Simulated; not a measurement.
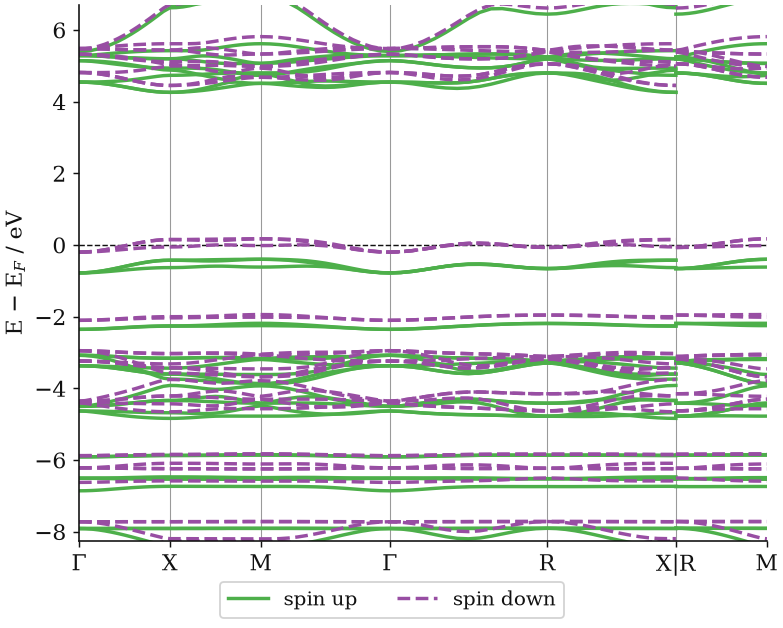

Band structure. Energies are counted from the Fermi level.

Q: Which Bravais lattice do the labels of the path belong to?

A: A simple cubic lattice: the path Γ–X–M–Γ–R–X|R–M runs through the special points of its Brillouin zone.

System: ZnPtC4N4, space group P-43m (No. 215), 10 atoms in the cell.

```
Zn Pt C N
1.0
     5.93614    0.00000    0.00000
     0.00000    5.93614    0.00000
     0.00000    0.00000    5.93614
Zn Pt C N
1 1 4 4
Cartesian
  2.9681 2.9681 2.9681
  0.0000 0.0000 0.0000
  1.1599 1.1599 1.1599
  1.1599 4.7762 4.7762
  4.7762 1.1599 4.7762
  4.7762 4.7762 1.1599
  1.8356 1.8356 1.8356
  1.8356 4.1005 4.1005
  4.1005 1.8356 4.1005
  4.1005 4.1005 1.8356
```

DFT PBE, scalar-relativistic, plane waves, PAW, spin-polarised, 6×6×6 k mesh, 420 eV cutoff, Gaussian smearing of 0.1 eV.

Q: What kind of electronic state is this?

A: A half-metal: spin-down bands cross the Fermi level, while the spin-up bands leave a gap of 4.66 eV along the path around it. The cell's moment is 2.0 μB, a whole number as a half-metal requires.

The structure is an invented one, so it need not be a known or stable phase. Spin-orbit coupling is left out, which matters for Pt.

The run behind this (10 atoms in its input, 2 SCF iterations) took 2.7 min of wall time on one thread of AMD EPYC 9R45 (Zen 5), with a peak memory of 1.2 GiB. Command: `dft run input.yaml --threads 1 --pin off --max-ram 2560MiB --backend cpu --events-out ev --progress --plain --runs-dir out`. The host was shared, so the time is rough. The program was a development build.
